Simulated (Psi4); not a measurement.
## Single-point calculation, with input and output: AlHCl₂

The run: single-point calculation of AlHCl₂. Method and program: CCSD(T)/def2-TZVPP, RHF (Psi4 1.11).

The geometry was optimised with PBE0/def2-TZVP.

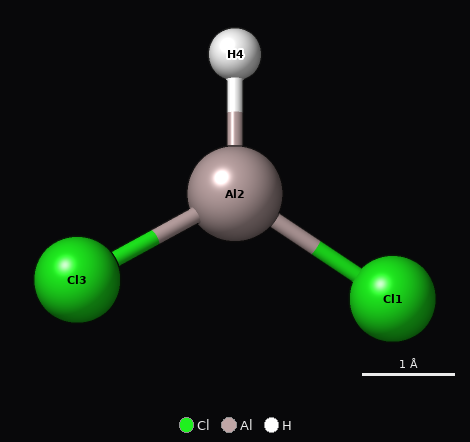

Fig. 1: The input geometry (ball-and-stick view, seen at a tilt; atoms are numbered from 1 in the order of the input). Sticks mark near contacts. Bond lengths as drawn: Al–Cl 2.08 Å and Al–H 1.56 Å.

Input (input.inp)
```
memory 3300 MB

molecule m {
  0 1
  Cl
  Al 1 2.082176
  Cl 2 2.082202 1 117.88548
  H 2 1.563549 1 121.0611 3 179.90208
  units angstrom
  symmetry c1
}

set globals {
  basis def2-TZVPP
  reference rhf
  scf_type df
  num_frozen_docc 15
  cc_type df
}

e, wfn = energy('ccsd(t)', return_wfn=True)
```

Machine: 2 threads of Intel Xeon @ 2.90GHz (Ice Lake), 64 GiB of memory available, shared host.

Launched with:
```bash
psi4 -n 2 input.inp input.out
```

What the program printed
```
Psi4 1.11 release

    For method 'CCSD(T)', SCF Algorithm Type (re)set to DISK_DF.

   => Loading Basis Set <=

    Name: DEF2-TZVPP
    Role: ORBITAL
    Keyword: BASIS

         ---------------------------------------------------------
                                   SCF
                              RHF Reference
                        2 Threads,   3147 MiB Core
         ---------------------------------------------------------

  ==> Geometry <==

    Molecular point group: c1
    Full point group: C1

    Geometry (in Angstrom), charge = 0, multiplicity = 1:

       Center              X                  Y                   Z               Mass
    ------------   -----------------  -----------------  -----------------  -----------------
         CL          -0.000023557512     0.643414776637    -1.694708266091    34.968852682000
         AL          -0.000023557512     0.643414776637     0.387467733909    26.981538530000
         CL          -0.000023557512    -1.197010641821     1.361325756363    34.968852682000
         H            0.002265449059     1.982776379347     1.194183751498     1.007825032230

  Running in c1 symmetry.

  Rotational constants: A =      0.60374  B =      0.07576  C =      0.06731 [cm^-1]
  Rotational constants: A =  18099.81697  B =   2271.20582  C =   2017.98463 [MHz]
  Nuclear repulsion =  165.251196881072019

  Charge       = 0
  Multiplicity = 1
  Electrons    = 48
  Nalpha       = 24
  Nbeta        = 24

  ==> Algorithm <==

  SCF Algorithm Type is DISK_DF.
  DIIS enabled.
  MOM disabled.
  Fractional occupation disabled.
  Guess Type is SAD.
  Energy threshold   = 1.00e-08
  Density threshold  = 1.00e-08
  Integral threshold = 1.00e-12

  ==> Primary Basis <==

  Basis Set: DEF2-TZVPP
    Blend: DEF2-TZVPP
    Number of shells: 48
    Number of basis functions: 140
    Number of Cartesian functions: 159
    Spherical Harmonics?: true
    Max angular momentum: 3

   => Loading Basis Set <=

    Name: (DEF2-TZVPP AUX)
    Role: JKFIT
    Keyword: DF_BASIS_SCF

  ==> Integral Setup <==

  ==> DiskDFJK: Density-Fitted J/K Matrices <==

    J tasked:                  Yes
    K tasked:                  Yes
    wK tasked:                  No
    Integrals threads:           2
    Memory [MiB]:             2360
    Algorithm:                Core
    Integral Cache:           SAVE
    Schwarz Cutoff:          1E-12
    Fitting Condition:       1E-10

   => Auxiliary Basis Set <=

  Basis Set: (DEF2-TZVPP AUX)
    Blend: DEF2-UNIVERSAL-JKFIT
    Number of shells: 120
    Number of basis functions: 402
    Number of Cartesian functions: 485
    Spherical Harmonics?: true
    Max angular momentum: 4

  Minimum eigenvalue in the overlap matrix is 5.4429988660E-03.
  Reciprocal condition number of the overlap matrix is 1.2856796366E-03.
    Using symmetric orthogonalization.

  ==> Pre-Iterations <==

  SCF Guess: Superposition of Atomic Densities via on-the-fly atomic UHF (no occupation information).

   -------------------------
    Irrep   Nso     Nmo
   -------------------------
     A        140     140
   -------------------------
    Total     140     140
   -------------------------

  ==> Iterations <==

                           Total Energy        Delta E     RMS |[F,P]|

   @DF-RHF iter SAD: -1161.11717700149666   -1.16112e+03   0.00000e+00
   @DF-RHF iter   1: -1161.65326740438854   -5.36090e-01   2.04054e-03 DIIS/ADIIS
   @DF-RHF iter   2: -1161.67665658138640   -2.33892e-02   7.61016e-04 DIIS/ADIIS
   @DF-RHF iter   3: -1161.68016294738891   -3.50637e-03   1.00855e-04 DIIS/ADIIS
   @DF-RHF iter   4: -1161.68030569489292   -1.42748e-04   3.07933e-05 DIIS
   @DF-RHF iter   5: -1161.68032990973552   -2.42148e-05   9.06070e-06 DIIS
   @DF-RHF iter   6: -1161.68033214223988   -2.23250e-06   2.37097e-06 DIIS
   @DF-RHF iter   7: -1161.68033227320211   -1.30962e-07   5.00729e-07 DIIS
   @DF-RHF iter   8: -1161.68033227945875   -6.25664e-09   1.13244e-07 DIIS
   @DF-RHF iter   9: -1161.68033227971591   -2.57160e-10   2.55955e-08 DIIS
   @DF-RHF iter  10: -1161.68033227973092   -1.50067e-11   5.85708e-09 DIIS
  Energy and wave function converged.

  ==> Post-Iterations <==

    Orbital Energies [Eh]
    ---------------------

    Doubly Occupied:

       1A   -104.829355     2A   -104.829347     3A    -58.542365
       4A    -10.559206     5A    -10.559197     6A     -8.025728
       7A     -8.025720     8A     -8.025019     9A     -8.025012
      10A     -8.024925    11A     -8.024917    12A     -4.953957
      13A     -3.269926    14A     -3.268482    15A     -3.267161
      16A     -1.097086    17A     -1.083751    18A     -0.604093
      19A     -0.526863    20A     -0.514177    21A     -0.490605
      22A     -0.473343    23A     -0.465123    24A     -0.461693

    Virtual:

      25A      0.049298    26A      0.093002    27A      0.132286
      28A      0.177672    29A      0.212193    30A      0.251812
      31A      0.272934    32A      0.274219    33A      0.291401
      34A      0.293350    35A      0.306945    36A      0.358277
      37A      0.370213    38A      0.463608    39A      0.491252
      40A      0.510116    41A      0.533186    42A      0.547595
      43A      0.565217    44A      0.596563    45A      0.611266
      46A      0.635218    47A      0.656900    48A      0.699387
      49A      0.719042    50A      0.721241    51A      0.728988
      52A      0.734205    53A      0.758963    54A      0.843961
      55A      0.864150    56A      0.906510    57A      0.915916
      58A      0.933883    59A      0.981787    60A      1.018818
      61A      1.072469    62A      1.123104    63A      1.147184
      64A      1.162145    65A      1.202443    66A      1.215869
      67A      1.283623    68A      1.327221    69A      1.356847
      70A      1.546488    71A      1.652709    72A      2.080166
      73A      2.093790    74A      2.101063    75A      2.109108
      76A      2.111701    77A      2.163024    78A      2.198228
      79A      2.202324    80A      2.207500    81A      2.209601
      82A      2.245564    83A      2.286702    84A      2.295654
      85A      2.401224    86A      2.402083    87A      2.407705
      88A      2.412177    89A      2.413147    90A      2.470951
      91A      2.487226    92A      2.522615    93A      2.540627
      94A      2.552372    95A      2.568173    96A      2.575416
      97A      2.596037    98A      2.658189    99A      2.706616
     100A      2.711202   101A      2.717057   102A      2.951707
     103A      2.999489   104A      3.127871   105A      3.205427
     106A      3.427857   107A      3.529398   108A      3.586006
     109A      3.610046   110A      3.611752   111A      3.836132
     112A      3.860768   113A      3.903650   114A      4.106602
     115A      4.239660   116A      4.244049   117A      4.455238
     118A      4.773135   119A      8.565262   120A      8.658320
     121A      8.669774   122A      8.680982   123A      8.685831
     124A      8.763098   125A      8.767548   126A      8.773957
     127A      8.815050   128A      8.826634   129A      8.838670
     130A      9.834821   131A     10.118433   132A     10.177457
     133A     11.496070   134A     11.507907   135A     11.510806
     136A     11.581952   137A     11.846918   138A     11.918564
     139A     25.506042   140A     25.699072

    Final Occupation by Irrep:
              A
    DOCC [    24 ]
    NA   [    24 ]
    NB   [    24 ]

  @DF-RHF Final Energy: -1161.68033227973092

   => Energetics <=

    Nuclear Repulsion Energy =            165.2511968810720191
    One-Electron Energy =               -1937.9689573189282328
    Two-Electron Energy =                 611.0374281581252944
    Total Energy =                      -1161.6803322797309193

Computation Completed

Properties will be evaluated at   0.000000,   0.000000,   0.000000 [a0]

Properties computed using the SCF density matrix

 Multipole Moments:

 ------------------------------------------------------------------------------------
     Multipole            Electronic (a.u.)      Nuclear  (a.u.)        Total (a.u.)
 ------------------------------------------------------------------------------------

 L = 1.  Multiply by 2.5417464519 to convert [e a0] to [Debye]
 Dipole X            :         -0.0036409            0.0021888           -0.0014521
 Dipole Y            :         -1.3754558            1.7688569            0.3934011
 Dipole Z            :         -0.8285903            1.0653551            0.2367647
 Magnitude           :                                                    0.4591558

 ------------------------------------------------------------------------------------

	total time  =          1 seconds =       0.02 minutes
  Constructing Basis Sets for FNOCC...

   => Loading Basis Set <=

    Name: (DEF2-TZVPP AUX)
    Role: JKFIT
    Keyword: DF_BASIS_SCF

   => Loading Basis Set <=

    Name: (DEF2-TZVPP AUX)
    Role: RIFIT
    Keyword: DF_BASIS_CC

        *******************************************************
        *                                                     *
        *                       DF-CCSD                       *
        *                 Density-fitted CCSD                 *
        *                                                     *
        *                                                     *
        *******************************************************

  ==> 3-index integrals <==

 => Primary Basis Set <=

  Basis Set: DEF2-TZVPP
    Blend: DEF2-TZVPP
    Number of shells: 48
    Number of basis functions: 140
    Number of Cartesian functions: 159
    Spherical Harmonics?: true
    Max angular momentum: 3

 => Auxiliary Basis Set <=

  Basis Set: (DEF2-TZVPP AUX)
    Blend: DEF2-TZVPP-RI
    Number of shells: 109
    Number of basis functions: 399
    Number of Cartesian functions: 506
    Spherical Harmonics?: true
    Max angular momentum: 4

  DFTensor Memory: Qso construction needs 0.118 GiB; user supplied 2.920 GiB.
    Number of auxiliary functions:         399

  ==> Memory <==

        Total memory available:              3.073 [GiB]
        CCSD memory requirements:            0.128 [GiB]
            3-index integrals:               0.044 [GiB]
            CCSD intermediates:              0.084 [GiB]
        (T) algorithm:                       0.017 [GiB] (low-memory)

  ==> Input parameters <==

        Freeze core orbitals?                 yes
        Use frozen natural orbitals?           no
        r_convergence:                  1.000e-07
        e_convergence:                  1.000e-06
        Number of DIIS vectors:                 8
        Number of frozen core orbitals:        15
        Number of active occupied orbitals:     9
        Number of active virtual orbitals:    116
        Number of frozen virtual orbitals:      0

  Begin singles and doubles coupled cluster iterations

   Iter  DIIS          Energy       d(Energy)          |d(T)|     time
      0   0 1   -0.4488736836   -0.4488736836    0.3557707177        0
      1   1 1   -0.4780809855   -0.0292073019    0.0579775180        1
      2   2 1   -0.4870990877   -0.0090181022    0.0179392498        2
      3   3 1   -0.4900773712   -0.0029782834    0.0070211890        2
      4   4 1   -0.4899232690    0.0001541022    0.0016978043        1
      5   5 1   -0.4899338370   -0.0000105680    0.0005502773        2
      6   6 1   -0.4899362541   -0.0000024171    0.0001792800        1
      7   7 1   -0.4899345663    0.0000016878    0.0000511611        1
      8   8 1   -0.4899351795   -0.0000006132    0.0000162779        2
      9   8 2   -0.4899351643    0.0000000152    0.0000051505        1
     10   8 3   -0.4899350451    0.0000001193    0.0000016508        2
     11   8 4   -0.4899350926   -0.0000000476    0.0000004771        1
     12   8 5   -0.4899351013   -0.0000000086    0.0000001317        2
     13   8 6   -0.4899351075   -0.0000000062    0.0000000452        1

  CCSD iterations converged!

        T1 diagnostic:                        0.008239319656
        D1 diagnostic:                        0.020942686674

        OS MP2 correlation energy:           -0.340920792859
        SS MP2 correlation energy:           -0.107952890759
        MP2 correlation energy:              -0.448873683618
      * MP2 total energy:                 -1162.129205963349

        OS CCSD correlation energy:          -0.387381755648
        SS CCSD correlation energy:          -0.102553351814
        CCSD correlation energy:             -0.489935107462
      * CCSD total energy:                -1162.170267387193

  Total time for CCSD iterations:      56.59 s (user)
                                        2.22 s (system)
                                          19 s (total)

  Time per iteration:                   4.35 s (user)
                                        0.17 s (system)
                                        1.46 s (total)

	total time  =         20 seconds =       0.33 minutes

        *******************************************************
        *                                                     *
        *                      CCSD(T)                        *
        *                                                     *
        *******************************************************

        Using low-memory algorithm.

        num_threads:                      2
        available memory:        3147.13 mb
        memory requirements:       17.34 mb

        Number of abc combinations: 266916

        Computing (T) correction...

        % complete  total time
              10.0         1 s
              20.0         2 s
              30.0         3 s
              40.0         4 s
              50.0         6 s
              60.0         7 s
              70.0         8 s
              80.0         9 s
              90.0        11 s

        (T) energy                            -0.019602560834

        CCSD(T) correlation energy            -0.509537668296
      * CCSD(T) total energy               -1162.189869948027

	total time  =         12 seconds =       0.20 minutes

	total time  =         12 seconds =       0.20 minutes

    Psi4 run time: 0:00:34.32
```

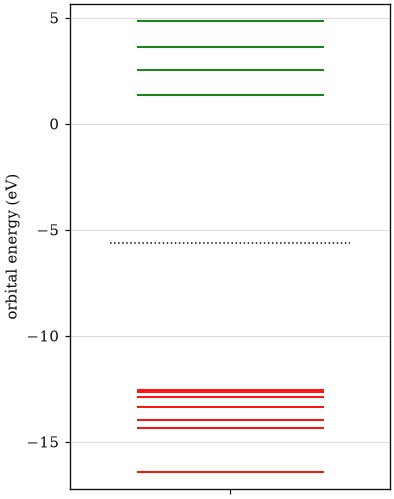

Fig. 2: Orbital energies near the frontier (SCF reference); the dotted line parts filled from empty levels, and levels within 0.02 eV of each other stand side by side. Highest filled −12.56 eV, lowest empty 1.34 eV, 13.90 eV apart.

Key numbers

```tsv
quantity	value
outcome	converged
total energy	−1162.189870 hartree
SCF energy	−1161.680332 hartree
MP2 energy	−1162.129206 hartree
CCSD energy	−1162.170267 hartree
correlation energy	−0.509538 hartree
(T) correction	−0.019603 hartree
basis functions	140
T1 diagnostic	0.008
HOMO of the SCF reference	−12.56 eV
LUMO of the SCF reference	1.34 eV
wall time	36 s (CPU time 91 s)
peak memory	0.35 GiB
```
